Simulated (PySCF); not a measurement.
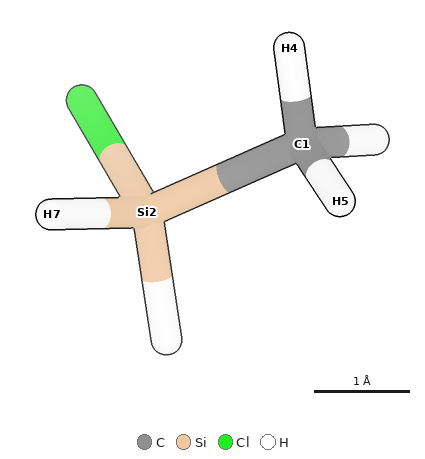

Fig. 1: The starting structure (stick view, seen at a tilt; atoms are numbered from 1 in the order of the input). Bond lengths as drawn: Cl–Si 2.02 Å, C–H 1.09 Å, C–Si 1.90 Å and H–Si 1.46 Å.

## CH5ClSi: geometry relaxation

- system: CH5ClSi ((chlorosilyl)methane), SMILES C[SiH2]Cl
- method: PBE0-D3(BJ)/def2-SVP geometry optimisation, gas phase (PySCF 2.14.0)

Input:
```
{"job": {"xc": "PBE0", "basis": "def2-SVP", "d3": "d3bj", "grid": 1, "kind": "geom"}, "charge": 0, "multiplicity": 1}
C      1.000810     0.167811     0.053356
Si    -0.835302    -0.277187    -0.100776
Cl    -1.940770     1.369733     0.284155
H      1.239076     0.531209     1.049788
H      1.628047    -0.696836    -0.140072
H      1.283544     0.944548    -0.652548
H     -1.201297    -1.301188     0.875796
H     -1.153742    -0.719226    -1.456949
```

The first line tells a small driver script what to run in PySCF; the rest is the geometry in Å.

Machine: 1 CPU thread, shared host.

Launch command:
```bash
OMP_NUM_THREADS=1 python <driver script> task.json out
```

Output:
```
step   0  E = -790.27145060  max force = 0.027140
step   1  E = -790.27389963  max force = 0.005530
step   2  E = -790.27404669  max force = 0.000573
step   3  E = -790.27404398  max force = 0.000219
step   4  E = -790.27404613  max force = 0.000238
optimisation converged
```

Trajectory as extended XYZ (Å, eV, eV/Å), 5 frames, from step=0 to step=4:
```
8
Properties=species:S:1:pos:R:3:forces:R:3 step=0 energy=-21504.38150
C     1.0008    0.1678    0.0534   -0.7759  -0.1588  -0.0639
Si   -0.8353   -0.2772   -0.1008    1.3956  -0.0766   0.0235
Cl   -1.9408    1.3697    0.2842   -0.6425   0.9341   0.2062
H     1.2391    0.5312    1.0498   -0.0046   0.1409   0.4789
H     1.6280   -0.6968   -0.1401    0.2734  -0.5053  -0.1144
H     1.2835    0.9446   -0.6525    0.0181   0.3466  -0.3569
H    -1.2013   -1.3012    0.8758   -0.1470  -0.4450   0.3397
H    -1.1537   -0.7192   -1.4569   -0.1170  -0.2359  -0.5131
8
Properties=species:S:1:pos:R:3:forces:R:3 step=1 energy=-21504.44814
C     0.9918    0.1653    0.0719    0.0617   0.0285   0.0012
Si   -0.8159   -0.2690   -0.1003   -0.1849   0.2379   0.0690
Cl   -1.9720    1.4389    0.2763    0.2133  -0.2844  -0.0695
H     1.2140    0.5284    1.0879   -0.0432  -0.0158  -0.0256
H     1.6260   -0.7157   -0.1229   -0.0527   0.0053  -0.0003
H     1.2753    0.9554   -0.6414   -0.0373  -0.0243   0.0141
H    -1.2272   -1.3148    0.8812    0.0163   0.0298  -0.0014
H    -1.1484   -0.7369   -1.4773    0.0270   0.0229   0.0126
8
Properties=species:S:1:pos:R:3:forces:R:3 step=2 energy=-21504.45215
C     0.9920    0.1607    0.0742    0.0295   0.0182   0.0048
Si   -0.8160   -0.2619   -0.1038   -0.0150  -0.0091   0.0043
Cl   -1.9529    1.4382    0.2601    0.0243  -0.0282  -0.0118
H     1.2083    0.5205    1.0919   -0.0105  -0.0043  -0.0109
H     1.6174   -0.7257   -0.1202   -0.0209   0.0049   0.0010
H     1.2777    0.9496   -0.6382   -0.0075  -0.0084   0.0067
H    -1.2294   -1.3045    0.8799   -0.0023   0.0174  -0.0083
H    -1.1336   -0.7316   -1.4835    0.0023   0.0096   0.0143
8
Properties=species:S:1:pos:R:3:forces:R:3 step=3 energy=-21504.45207
C     0.9921    0.1609    0.0820    0.0013  -0.0099  -0.0085
Si   -0.8138   -0.2637   -0.1108    0.0011   0.0028   0.0113
Cl   -1.9482    1.4378    0.2412   -0.0077   0.0093  -0.0022
H     1.1994    0.5197    1.1013   -0.0043   0.0002   0.0020
H     1.6168   -0.7261   -0.1091    0.0033   0.0007   0.0015
H     1.2812    0.9501   -0.6281    0.0015   0.0008  -0.0013
H    -1.2376   -1.3016    0.8721   -0.0009  -0.0013  -0.0018
H    -1.1227   -0.7334   -1.4915    0.0057  -0.0027  -0.0010
8
Properties=species:S:1:pos:R:3:forces:R:3 step=4 energy=-21504.45213
C     0.9925    0.1566    0.0871   -0.0103   0.0010  -0.0021
Si   -0.8143   -0.2596   -0.1142    0.0070  -0.0086   0.0024
Cl   -1.9456    1.4456    0.2281   -0.0058   0.0122   0.0006
H     1.1953    0.5147    1.1075    0.0023   0.0020   0.0028
H     1.6143   -0.7329   -0.1008    0.0044  -0.0031   0.0009
H     1.2877    0.9446   -0.6217    0.0056   0.0026  -0.0020
H    -1.2474   -1.2944    0.8674   -0.0031  -0.0034   0.0016
H    -1.1153   -0.7307   -1.4960    0.0000  -0.0027  -0.0042
```

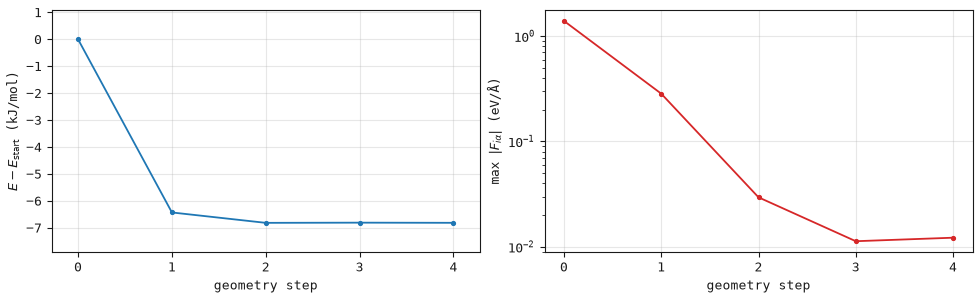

Fig. 2: Progress of the relaxation, step by step (steps are counted from 0).

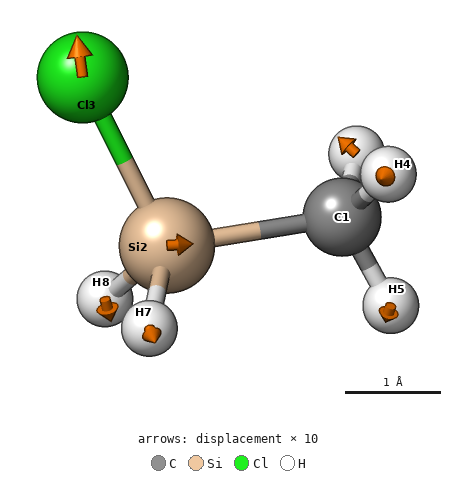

Fig. 3: The starting structure with the displacements as orange arrows, magnified 10 times (ball-and-stick view, seen at a tilt). The two geometries are laid on each other by the best rigid fit. Cl3 moves most after the best rigid fit: 0.046 Å. Largest moves by element: Cl 0.046 Å, H 0.030 Å, Si 0.029 Å, C 0.002 Å. Among the contacts that change: Si2–Cl3 2.021 → 2.075 Å, C1–Si2 1.896 → 1.865 Å, Si2–H7 1.462 → 1.491 Å, C1–H4 1.087 → 1.100 Å. The energy falls by 6.81 kJ/mol in 4 geometry steps. The largest force component goes from 1.4 to 0.012 eV/Å. (Atoms are counted from 1 in the order of the input.)

Key numbers:

| quantity | value |
| --- | --- |
| outcome | converged |
| total energy | −790.274046 hartree |
| dipole moment | 1.92 D |
| point group | Cs |
| wall time | 13 s |
| peak memory | 0.32 GiB |

Hardware used: one thread of Arm Neoverse N1. The machine was shared with other jobs.
